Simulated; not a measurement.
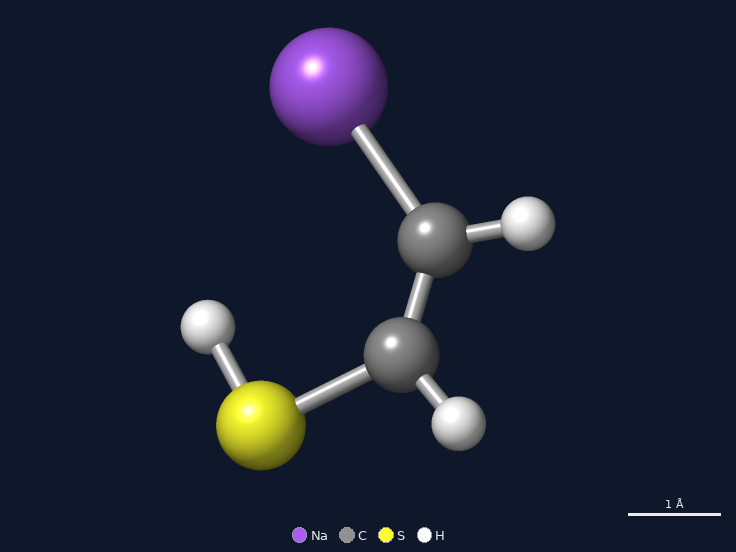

> Which formula does it have?

C₂H₃NaS, 7 atoms: 2 carbon, 3 hydrogen, 1 sodium and 1 sulfur.

> How many atoms are distinct by symmetry?

7: 1 Na, 1 C, 1 C, 1 S, 1 H, 1 H, 1 H.

> How many bonds of each kind are drawn?

2 C–H, 1 C–Na, 1 C–C, 1 C–S, 1 S–H. Sticks follow a distance rule.

> Which point group does it belong to?

Cs.

The parts below concern this one geometry. Atoms keep their numbers from picture to picture. The computed structure is the end point of a PBE0-D4/def2-TZVP optimisation. No frequency run is at hand to confirm it as a minimum.

**Geometry**

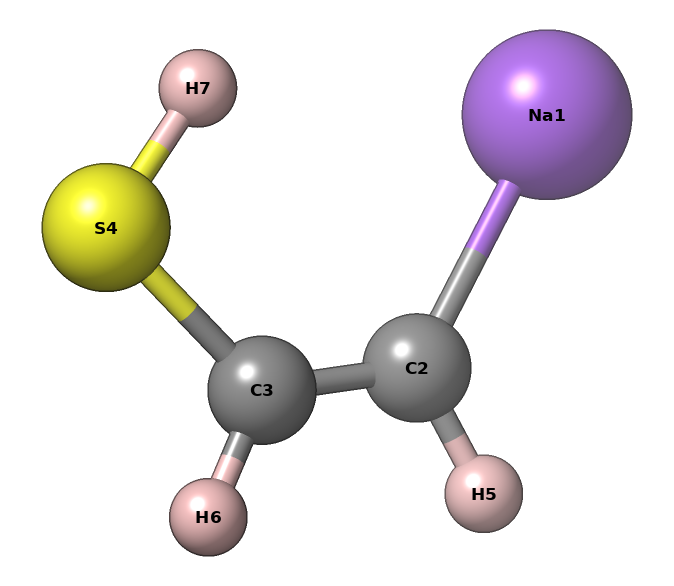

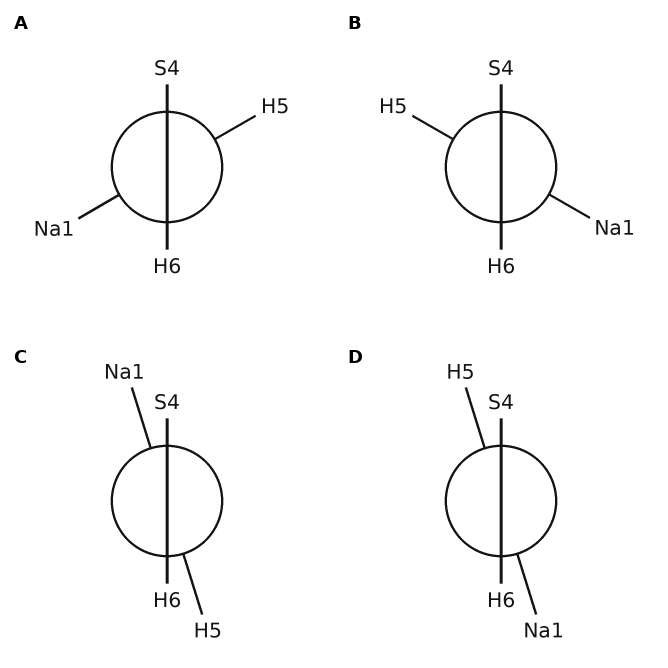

Depth is shown by fading: the farther an atom, the more it takes the colour of the background. Bonds that would overlap in a projection are set slightly apart. No frequency run is at hand to confirm it as a minimum.

> Which Newman projection shows the view along C3–C2, with C3 in front?

C. The torsion angle S4–C3–C2–Na1 is 0°, synperiplanar (eclipsed).

**Electronic properties**

No frequency run is at hand to confirm it as a minimum. Level of theory: RKS PBE0-D4/def2-TZVPP.

What does the calculation give?

- HOMO energy (Kohn–Sham orbital): −5.15 eV
- LUMO energy (Kohn–Sham orbital): −1.51 eV
- HOMO–LUMO gap: 3.65 eV
- dispersion correction: −12.3 kJ/mol

**Dipole moment**

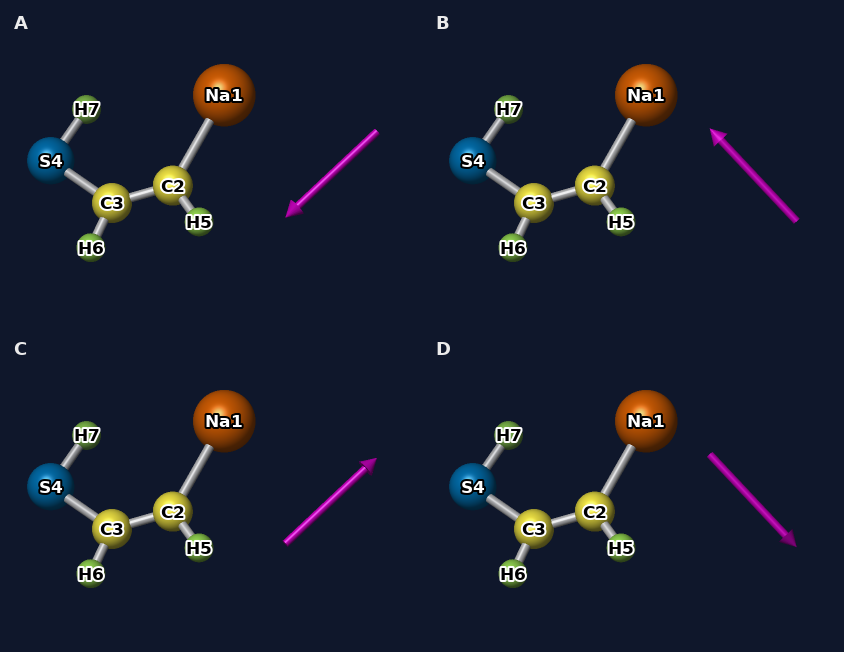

The same molecule four times, each with an arrow. No frequency run is at hand to confirm it as a minimum. Method: RKS PBE0-D4/def2-TZVP.

> Which arrow points along the dipole moment, from the negative to the positive end?

C. The dipole moment is 7.43 D; it points from the side of H6 to the side of Na1 (the outermost atoms at the two ends).

**Charges**

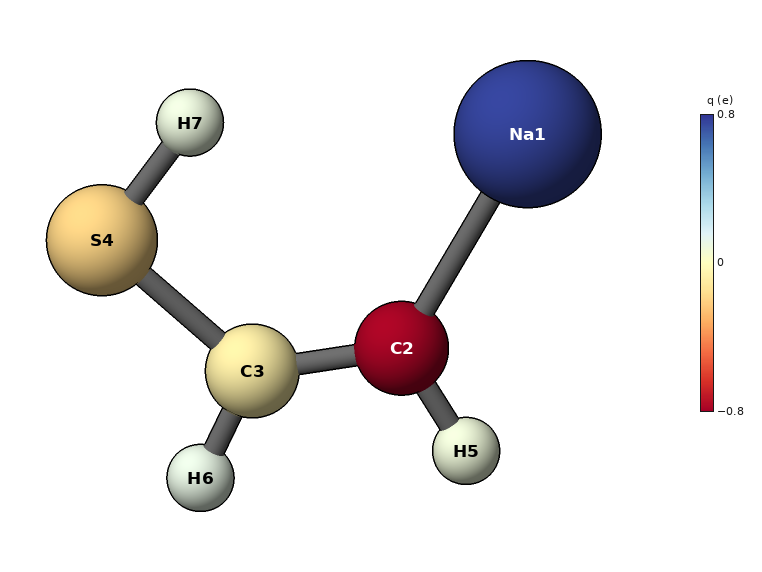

Atoms are coloured by their Mulliken charges. No frequency run is at hand to confirm it as a minimum. Level of theory: RKS PBE0-D4/def2-TZVP.

> Which atom carries the highest charge (most positive or least negative)?

Na1 (0.76 e).

> And the lowest?

C2 (−0.78 e).

List the Mulliken charges.

```
atom  value (e)
 Na1       0.76
  C2      −0.78
  C3      −0.08
  S4      −0.19
  H5       0.08
  H6       0.11
  H7       0.09
```

Mulliken values depend strongly on the basis set and can even reverse the polarity of a bond.

Wall time of the runs with 7 atoms in the input: PBE0-D4/def2-TZVPP, 3 s; PBE0-D4/def2-TZVP, 98 s. They ran on 2 threads of Arm Neoverse V2. Launch command: `dft run in.yaml --threads 2 --pin off --events-out ev --progress --plain --max-ram 4352MiB`. Each time covers all that its run computed. The hosts were shared, and the program was a development build.
